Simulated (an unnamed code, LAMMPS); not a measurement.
# S in place of O at several sites of glassy 43SiO2-29B2O3-14K2O-14Al2O3 (mol %) (81 atoms), part 2 of 3

Aim: make S in place of O at several sites of glassy 43SiO2-29B2O3-14K2O-14Al2O3 (mol %) (81 atoms), relax each, and compare their energies.

unnamed code; Kohn-Sham DFT, r2SCAN, PAW (set soft_2), plane waves.

The cell: 9 Si, 12 B, 6 K, 6 Al and 48 O. The quench rate of 10 K/ps is orders of magnitude faster than experiment. The network of bonds at the start is that of the classical potential that made the cell. Only the Γ point is sampled, in a cell whose shortest periodic width is 10 Å.

So far. Step 2 (Single point at the start): The r.m.s. force at the start is 1.2 eV/Å. Step 3 (Relaxation): The relaxation converged after 16 steps, 8.68 eV below its start, with a largest force component of 0.041 eV/Å.

### Step 4. Single point at the relaxed geometry

The electronic structure is read at the final geometry, in a run of its own.

File input.yaml:

```yaml
crystal:
  lattice:
    - [10.17169, 0.0, 0.0]
    - [0.0, 10.17169, 0.0]
    - [0.0, 0.0, 10.17169]
  atoms:
    - { symbol: Si, position: [0.99632, 0.33291, 0.56024] }
    - { symbol: Si, position: [0.81432, 0.5231, 0.73584] }
    - { symbol: Si, position: [0.26475, 0.88588, 0.22647] }
    - { symbol: Si, position: [0.81815, 0.26397, 0.16577] }
    - { symbol: Si, position: [0.51244, 0.6546, 0.07418] }
    - { symbol: Si, position: [0.04322, 0.69258, 0.86582] }
    [... 69 atom lines left out ...]
    - { symbol: O, position: [0.25527, 0.21922, 0.23997] }
    - { symbol: O, position: [0.18482, 0.73387, 0.21938] }
    - { symbol: O, position: [0.71238, 0.27899, 0.04423] }
    - { symbol: O, position: [0.91497, 0.9902, 0.42958] }
    - { symbol: O, position: [0.38583, 0.72479, 0.78809] }
    - { symbol: O, position: [0.52877, 0.77343, 0.96495] }
kpoints:
  mp_grid: { grid: [1, 1, 1] }
hamiltonian:
  xc: r2scan
scf:
  occupations: { method: gaussian, width: 0.025 }
output:
  forces: true
  stress: true
  populations: true
  dos:
    method: { smearing: { sigma: 0.08 } }
    de: 0.1
    projected: { site_lists: { Al: [Al], B: [B], K: [K], O: [O], Si: [Si] } }
  eigenvalues: true
  write_density: true
  write_potential: true
  volumetric_format: npy
```

The run is started by

```sh
$ dft run input.yaml --threads 4 --pin off --max-ram 8192MiB --backend cpu --events-out ev --progress --plain --runs-dir out
```

Numbers of over 12 decimals in the logs are rounded to 6 here.

Output:

```text
[...]
Crystal: 81 atoms, lattice volume = 1052.396 Å³
Basis set: ecut = 500 eV, 26745 PW (Γ), exchange–correlation on 300×300×300 points (64 copies of the dense FFT grid, shifted against one another)
Bands: 297, of which v1, the nominal top of the filled ones, is band 216 counted from 1 (215 counted from 0)
Symmetry: 1 space group operations
[...]
k-points: 1
[...]
SCF iter   1: F=—  HF=-47515.224810 eV  |F-HF|=—  |Δ(HF+E_count)|=         —  Δρ=7.95e-3  dr2=6.51e-1  dr2_τ=7.11e0  ethr=1.77e-3  ⟨swp⟩=7.0  Hψ=1444  notcnv=0  defer=54
[...]
SCF iter  10: F=-47517.688055 eV  HF=-47517.688055 eV  |F-HF|=4.06e-8  |Δ(HF+E_count)|=   2.76e-7  Δρ=1.93e-6  dr2=3.69e-8  dr2_τ=4.49e-9  ethr=2.31e-11  ⟨swp⟩=22.0  Hψ=2811  notcnv=0
SCF 1 converged in 10 iterations: F = -47517.688055 eV  dr2 = 3.69e-8
[...]
WARN: The input density's exchange-correlation potential varies sharply where the density is thin. Do not read a vacuum level from v_tot or v_xc, or from such a field of the output density. On a cell that repeats whose density bears no net charge and no dipole along the vacuum's axis use v_es (v_loc + v_h of the components); [...]
SCF converged after 10 iterations
Free energy (F): -47517.688055 eV
[...]
Internal energy: -47517.688055 eV  (E = F + TS)
E sigma→0 (E₀):  -47517.688055 eV
Fermi energy:    5.428927 eV
[...]
--- Forces (eV/Å), atoms counted from 1 ---
  atom   1  Si     0.01100583    -0.00833204    -0.01753443
  atom   2  Si    -0.02190825    -0.00260795    -0.01413082
  atom   3  Si    -0.01239649     0.00897069     0.02481118
  atom   4  Si     0.02722536    -0.00858686     0.00421127
  atom   5  Si     0.01815968    -0.00191021     0.00819628
  atom   6  Si     0.01657156    -0.02703021     0.03255177
  atom   7  Si     0.00045790    -0.01698306    -0.01642841
  atom   8  Si    -0.00028152    -0.01001411     0.02237733
  atom   9  Si    -0.02334770     0.02098543    -0.00247895
  atom  10  B      0.03367589    -0.01968065    -0.00045458
  atom  11  B     -0.00999030     0.01729660     0.00762822
  atom  12  B      0.02006323    -0.00712134     0.00124126
  atom  13  B     -0.00103459     0.00341230    -0.00941330
  atom  14  B     -0.01489863    -0.00165276    -0.01683673
[...]
atom  80  O     -0.02385889     0.01847314    -0.00430202
  atom  81  O      0.00916973    -0.01017324     0.01378111
  max |Σ_I F_I| component: 1.87e-4 eV/Å
--- Stress (GPa, compression-positive) ---
       -1.351914       1.530304      -0.400379
        1.530304      -2.095932       0.344038
       -0.400371       0.344033      -1.824965
  P = ⅓ Tr σ = -1.7576 GPa (-17.576 kbar)
--- Band table (eV) ---
[...]
--- Löwdin populations: 81 sites ---
  site symbol       q [e]
     0     Si      2.1780
     1     Si      2.1936
     2     Si      2.2629
[...]
80      O      6.6716
  spilling = 0.009547 (of n_electrons = 432.000000)
```

It took 34 s on 4 threads of AMD EPYC 7R13 (Zen 3), shared host; peak memory 2.6 GiB; 2.1 min of CPU time.

The program notes that the exchange-correlation potential is rough where the density is thin.

Numbers from this run:

* free energy: -47517.6881 eV
* free energy per atom: -586.6381 eV/atom
* SCF cycles: 10
* pressure: -1.758 GPa
* r.m.s. force component: 0.01331 eV/Å
* longest force: 0.04858 eV/Å
* Fermi energy: 5.429 eV
* gap (highest filled to lowest empty level): 4.527 eV
* spilling of the projection: 0.009547

Löwdin charges by element and coordination (they lack the spilled electrons, 0.051 e an atom on average):

```
element  coordination  atoms  mean charge (e)  spread   least    most
     Al           all      6             1.42  0.0242    1.37    1.45
     Al             4      5             1.42  0.0265    1.37    1.45
     Al             5      1             1.42       0    1.42    1.42
      B           all     12            0.661  0.0254   0.634   0.712
      B             3      8            0.669  0.0273   0.638   0.712
      B             4      4            0.645  0.0076   0.634   0.655
      K           all      6            0.906  0.0131   0.884   0.923
      K             5      2            0.916  0.0069   0.909   0.923
      K             6      2            0.890  0.0061   0.884   0.896
      K             7      1            0.918       0   0.918   0.918
      K             8      1            0.908       0   0.908   0.908
      O           all     48           -0.708   0.133  -0.968  -0.418
      O             2     11           -0.678   0.139  -0.874  -0.442
      O             3     33           -0.712   0.134  -0.968  -0.418
      O             4      3           -0.772  0.0646  -0.864  -0.727
      O             5      1           -0.740       0  -0.740  -0.740
     Si           all      9             1.80  0.0319    1.74    1.84
```

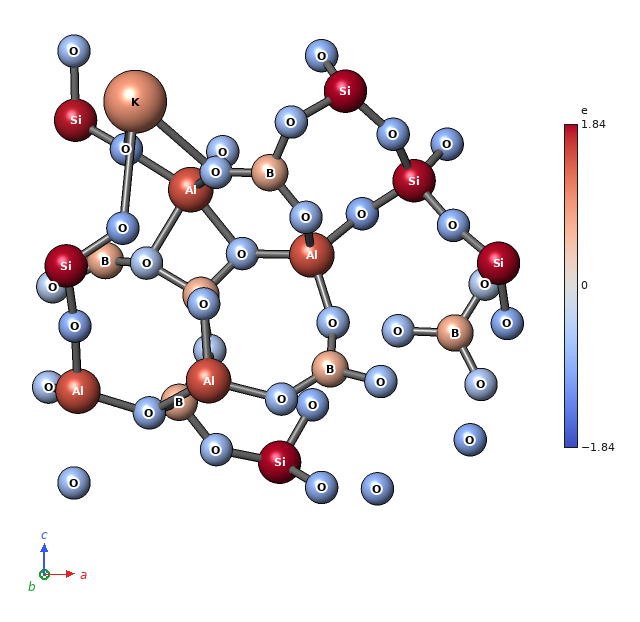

Atoms coloured by Löwdin charge. Drawn is a slice 5 Å thick, seen along the normal of the ac plane. Bonds to atoms that aren't drawn are left out.

Density of states as counts of states in windows of 1 eV (from the Fermi level), total and the larger projections:

```
from (eV)  to (eV)  total   O p  B p
      -14      -13    0.3   0.0  0.0
      -13      -12    4.9   3.4  0.2
      -12      -11   11.4   8.0  0.5
      -11      -10   12.0   8.5  1.2
      -10       -9   20.4  14.9  1.9
       -9       -8   24.7  18.2  2.7
       -8       -7   28.7  21.8  2.6
       -7       -6   30.5  24.9  2.1
       -6       -5   41.3  36.7  0.9
       -5       -4   52.2  48.7  0.7
       -4       -3   48.9  47.0  0.3
       -3       -2   13.0  12.5  0.0
       -2        2    0.0   0.0  0.0
        2        3    2.0   0.0  0.0
        3        4    6.0   0.6  1.6
        4        5   15.7   1.6  3.5
```

The curve was stored every 0.10 eV, coarse against its broadening of 0.08 eV, so these counts are rough.

Between -26 and -14 eV lie 132 more states.

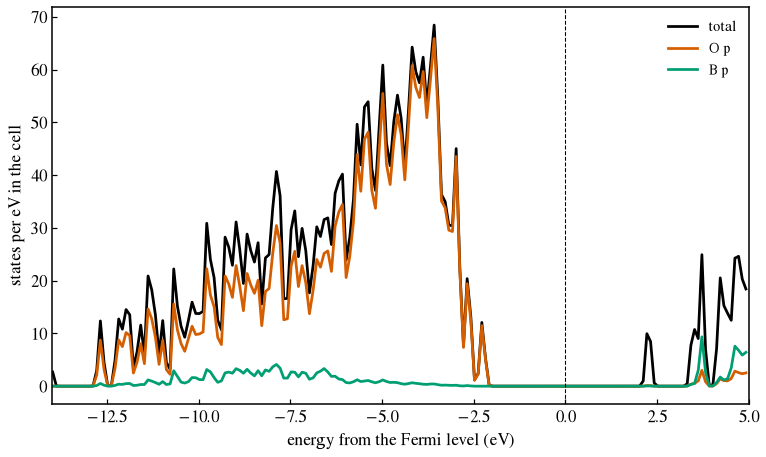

Total and projected density of states, with the broadening of the input.

The levels nearest the highest filled one (over half full), pooled over k-points and spins:

```
level less the highest filled one (eV)  occupation
                                -0.737           2
                                -0.684           2
                                -0.638           2
                                -0.426           2
                                -0.356           2
                                     0           2
                                  4.53           0
                                  5.75           0
                                  5.98           0
                                  5.98           0
                                  6.46           0
                                  6.54           0
```

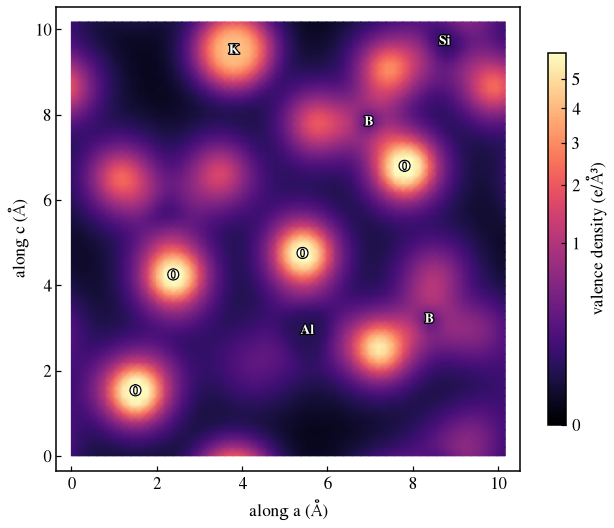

Valence density in the ac plane at fractional y = 0.375, with atoms of Si and B and K and Al and O within 0.2 Å of it. It is the smooth field of the valence electrons, not physical close to the nuclei. The map starts off the cell's origin, so that atoms lie inside it. The colour scale is stretched toward low values.

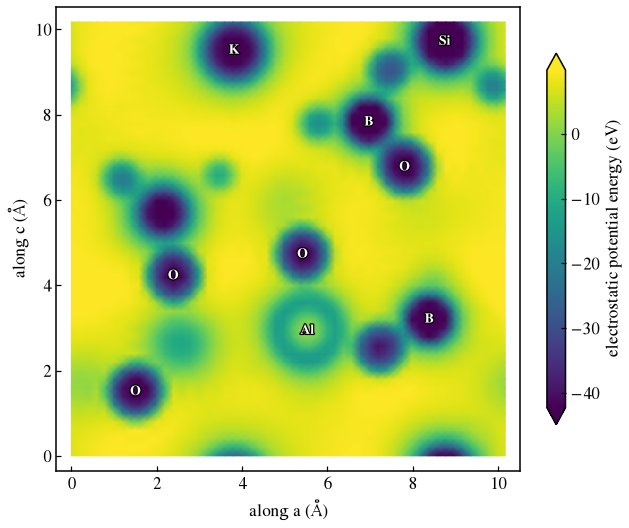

Electrostatic potential energy in the ac plane at fractional y = 0.375, with atoms of Si and B and K and Al and O within 0.2 Å of it. With pseudopotentials it is smooth inside the atoms' cores, unlike the true potential. The map starts off the cell's origin, so that atoms lie inside it.

Filled and empty levels are parted by 4.53 eV (at Γ alone); a semilocal functional tends to put such gaps too low. In a disordered cell it changes from sample to sample, and tail or defect levels can set it. Mean Löwdin charges: Al +1.42, B +0.66, K +0.91, O -0.71, Si +1.80 e (they miss 0.95 % of the electrons, so they add up to more than the cell's charge).

### Step 5. S on a site of O, site O41

The site has 2 bonded neighbours (B2) at 1.43 Å on average, by cutoffs that count no bonds between two metal atoms or like ions. The change is made in the relaxed cell and the atoms are relaxed again, with spin allowed.

File input.yaml:

```yaml
crystal:
  lattice:
    - [10.17169, 0.0, 0.0]
    - [0.0, 10.17169, 0.0]
    - [0.0, 0.0, 10.17169]
  atoms:
    [... atom lines 1 to 37 left out ...]
    - { symbol: O, position: [0.55376, 0.37239, 0.66575] }
    - { symbol: O, position: [0.22001, 0.14148, 0.45816] }
    - { symbol: O, position: [0.45986, 0.94581, 0.8171] }
    - { symbol: S, position: [0.3462, 0.58694, 0.33959], spin: 0.6 }
    - { symbol: O, position: [0.60085, 0.52923, 0.02621] }
    - { symbol: O, position: [0.38289, 0.16002, 0.67003] }
    - { symbol: O, position: [0.0386, 0.67944, 0.0269] }
    [... atom lines 45 to 81 left out ...]
magnetization:
  spin_polarized: true
kpoints:
  mp_grid: { grid: [1, 1, 1] }
hamiltonian:
  xc: r2scan
scf:
  occupations: { method: fermi_dirac, width: 0.025 }
  lower_state_search: "off"
output:
  forces: true
  eigenvalues: true
relax:
  f_tol: 0.05
  max_steps: 90
```

Output:

```text
[...]
Pseudopotentials: kind: paw
Pseudopotential: Si, paw, valence charge 4, recommended cutoff 500 eV (meta_gga), Si.paw
Pseudopotential: B, paw, valence charge 3, recommended cutoff 500 eV (meta_gga), B.paw
Pseudopotential: K, paw, valence charge 9, recommended cutoff 500 eV (meta_gga), K.paw
Pseudopotential: Al, paw, valence charge 3, recommended cutoff 500 eV (meta_gga), Al.paw
Pseudopotential: O, paw, valence charge 6, recommended cutoff 500 eV (meta_gga), O.paw
Pseudopotential: S, paw, valence charge 6, recommended cutoff 500 eV (meta_gga), S.paw
[...]
Crystal: 81 atoms, lattice volume = 1052.396 Å³
Basis set: ecut = 500 eV, 26745 PW (Γ), exchange–correlation on 300×300×300 points (64 copies of the dense FFT grid, shifted against one another)
Bands: 298, of which v1, the nominal top of the filled ones, is band 216 counted from 1 (215 counted from 0)
Symmetry: 1 space group operations
Space group: P1 (ITA 1), of the structure as read, at distance tolerance 1.0e-4 Å
Magnetic group: BNS 1.1 (UNI 1), of the structure as read, at distance tolerance 1.0e-4 Å
k-points: 1
[...]
Initial density: superposition of atomic densities (chi_scale 0.1, normalization cell, long waves 1 % of neutral atoms (reshape's long-wave potential 1.01 eV rms, cloud 2.69 Å wide))
Starting moments: Σ|m| = 1.8 μB on 3 of 81 sites
Initial wavefunctions: pseudopotential atomic-orbital guess
[...]
SCF iter   1: F=-47797.667724 eV  HF=-47875.663844 eV  |F-HF|=7.80e1  |Δ(HF+E_count)|=         —  Δρ=5.13e-2 (↑5.01e-2 ↓5.13e-2)  dr2=1.22e2  dr2_τ=3.94e0  dr2_m=2.38e-1  M=0.000 μB ∫|m|=0.357 μB  β_m=0.30  ethr=3.10e-3  ⟨swp⟩=7.0  Hψ=2893  notcnv=0  defer=142
preconditioner: auto → Resta (q_TF=auto, 2.352 Å⁻¹)  ε∞=2.9  [insulator: Δε(μ)=2.552 eV  Ē_g=17.065 eV  σ=0.025 eV  W_gap=1.00  n_scr=250 (ndim 8)  ℏωp=23.5 eV  f_vac=0.066  D(μ)=0.00/eV (n_scr^D=0)  ε∞_Penn≈2.9]
spin=Collinear: Resta preconditioning applied to the charge; magnetization (m = ρ↑ − ρ↓) channel mixes plain (no charge-response kernel on spin).
SCF iter   2: F=-47831.737386 eV  HF=-47852.739957 eV  |F-HF|=2.10e1  |Δ(HF+E_count)|=    2.29e1  Δρ=2.88e-2 (↑2.78e-2 ↓2.88e-2)  dr2=4.25e1  dr2_τ=3.78e-1  dr2_m=1.21e-1  M=0.000 μB ∫|m|=0.311 μB  β_m=0.30  ethr=3.10e-3  ⟨swp⟩=3.0  Hψ=1145  notcnv=0  defer=150  κ⁻¹=1.0e0(r=1)
SCF iter   3: F=-47843.518285 eV  HF=-47845.683925 eV  |F-HF|=2.17e0  |Δ(HF+E_count)|=    7.06e0  Δρ=1.51e-2 (↑1.45e-2 ↓1.51e-2)  dr2=7.56e0  dr2_τ=2.13e-1  dr2_m=6.18e-2  M=0.000 μB ∫|m|=0.352 μB  β_m=0.30  ethr=3.10e-3  ⟨swp⟩=4.5  Hψ=1380  notcnv=0  defer=152  κ⁻¹=1.9e-2(r=2)
[...]
SCF 1 converged in 13 iterations: F = -47845.293778 eV  dr2 = 1.25e-6
[...]
relax step   1: F+E_penalty+E_count = -47845.29377801 eV  Δ(F+E_penalty+E_count) = +0.000e0 eV  max|allowed force component| = 1.826e1 eV/Å  Δτ_max = 0.0000 Å  (13 SCF iters, dr2 threshold 6.25e-5 eV, accepted)
[...]
relax step   2: F+E_penalty+E_count = -47850.04806325 eV  Δ(F+E_penalty+E_count) = -4.754e0 eV  max|allowed force component| = 9.411e0 eV/Å  Δτ_max = 0.1337 Å  (8 SCF iters, dr2 threshold 1.00e-4 eV, accepted)
[...]
relax step   5: F+E_penalty+E_count = -47853.05276318 eV  Δ(F+E_penalty+E_count) = -9.158e-3 eV  max|allowed force component| = 1.341e0 eV/Å  Δτ_max = 0.2000 Å  (8 SCF iters, dr2 threshold 4.89e-5 eV, accepted)
[...]
relax step  10: F+E_penalty+E_count = -47853.40165894 eV  Δ(F+E_penalty+E_count) = -1.952e-2 eV  max|allowed force component| = 9.746e-2 eV/Å  Δτ_max = 0.0630 Å  (7 SCF iters, dr2 threshold 6.60e-6 eV, accepted)
[...]
relax step  14: F+E_penalty+E_count = -47853.45778730 eV  Δ(F+E_penalty+E_count) = -2.419e-2 eV  max|allowed force component| = 2.653e-1 eV/Å  Δτ_max = 0.1463 Å  (8 SCF iters, dr2 threshold 6.05e-6 eV, accepted)
Step cancelled. What follows is not a result of the run: it is the report of the last solve that finished, which converged after 8 SCF iterations.
Magnetization: 0.0000 μB (216.0000 up, 216.0000 down)
Absolute magnetization: 0.0002 μB (∫|ρ↑−ρ↓|, with the PAW one-centre terms)
Spin contamination: 0.0000 ħ² per cell (⟨S²⟩ above its minimum at these occupations)
Per-site moments (μB) at R_I (Å): [(-1.674685815853044e-9, 0.665722), (-5.857551753634809e-9, 0.663047), (-1.0404792625259629e-7, 0.642476), (-5.009865710221142e-9, 0.662145), (3.187628618403866e-7, 0.666031), [...]
Free energy (F): -47853.457787 eV
Harris-Foulkes:  -47853.457782 eV  (|F-HF|=5.31e-6)
Internal energy: -47853.457787 eV  (E = F + TS)
E sigma→0 (E₀):  -47853.457787 eV
Fermi energy:    5.606605 eV
--- Per-component energies (eV) ---
[...]
Σ components = -47853.457787   (vs F -47853.457787, Δ=0.00e0)
--- Forces (eV/Å), atoms counted from 1 ---
  atom   1  Si     0.00532205     0.03755964     0.02017221
  atom   2  Si     0.00921042    -0.00469948     0.12641517
  atom   3  Si     0.12818455     0.06480284    -0.02009819
  atom   4  Si     0.11162493    -0.01623254     0.10379881
[...]
atom  81  O     -0.00180460     0.02929803    -0.05389841
  max |Σ_I F_I| component: 1.44e-3 eV/Å
--- Band table (eV) ---
  k-point 0 ↑: bands = ["-26.7713", "-26.4692", "-26.3336", "-26.2214", [... 282 levels ...], "13.8666", "13.9546", "13.9668", "14.0438", "14.1053", "14.1566", "14.1828", "14.2924", "14.3105", "14.3744", "14.4052", "14.4834"]
  k-point 0 ↓: bands = ["-26.7713", "-26.4692", "-26.3336", "-26.2214", [... 282 levels ...], "13.8666", "13.9546", "13.9668", "14.0438", "14.1053", "14.1565", "14.1828", "14.2924", "14.3105", "14.3744", "14.4052", "14.4834"]
End of that report.
Error: SIGTERM received: cancelled by the caller after 14 completed ionic steps
```

Elapsed: 14 min, on 4 threads; peak memory 3.7 GiB.

The relaxation was stopped at its limit after 14 steps, 8.16 eV below its start, with a largest force component of 0.27 eV/Å.

(Part 2 of 3 ends here.)

[Logs are printed without paths, hosts, clocks, repeated set-up lines and the standing remarks that a program may print on its own settings, such as how far it seeks lower states.]

[Hosts, paths, dates, database ids (printed as entryN), source tags and the programs' standing remarks are cut or masked in the printed files.]
